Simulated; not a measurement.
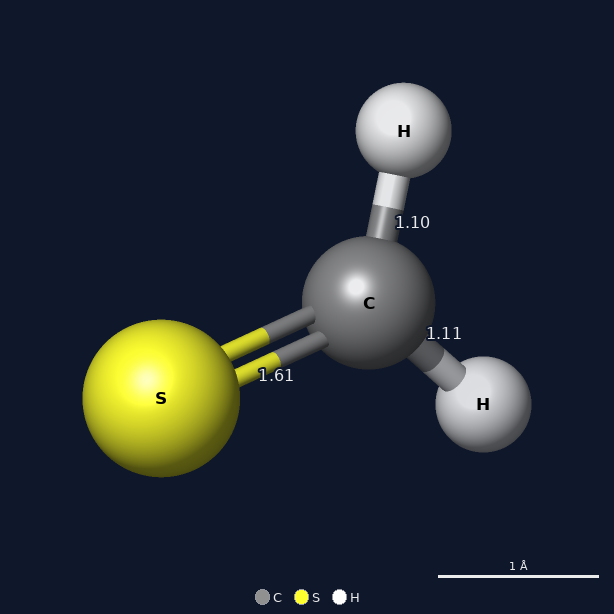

Charge 0, singlet. Geometry: a fixed input geometry, not necessarily a minimum. Basis: cc-pVTZ. Computed at fixed atoms with the program. R, U and RO name restricted, unrestricted and restricted open-shell orbitals; core potentials come with def2 and Stuttgart sets past Kr, some runs use density fitting (about 1 meV), and each entry rests on the lowest determinant that the runs found.

```xyz
4
charge 0, multiplicity 1
C     0.0098    0.0001   -1.0238
S    -0.0042    0.0088    0.5869
H    -0.0091   -0.9333   -1.6151
H     0.0054    0.9237   -1.6186
```

Give total energies (hartree) and correlation energies for R-MP2 (6 frozen); RHF.

```tsv
method	energy (Eh)	correlation (mEh)
RHF	-436.5559	–
R-MP2 (6 frozen)	-436.8912	-335.3
```
